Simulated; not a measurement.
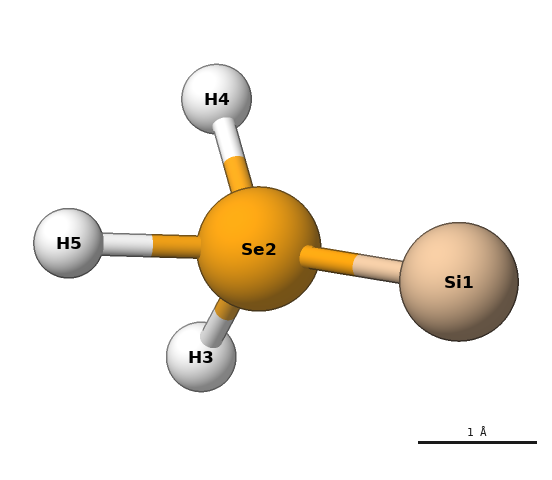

Atoms carry their numbers in the input. State: charge −1, singlet. The computed structure is the end point of a PBE-D4/def2-SVPD optimisation. No frequency run is at hand to confirm it as a minimum.

Give these bond angles: Si1–Se2–H3, H3–Se2–H4.

| angle | degrees |
| --- | --- |
| Si1–Se2–H3 | 129.5 |
| H3–Se2–H4 | 83.9 |

Time and hardware: the calculation behind this (5 atoms in its input) took 9 s (wall time) on 2 threads of Arm Neoverse V2. The host was shared, and the program was a development build.
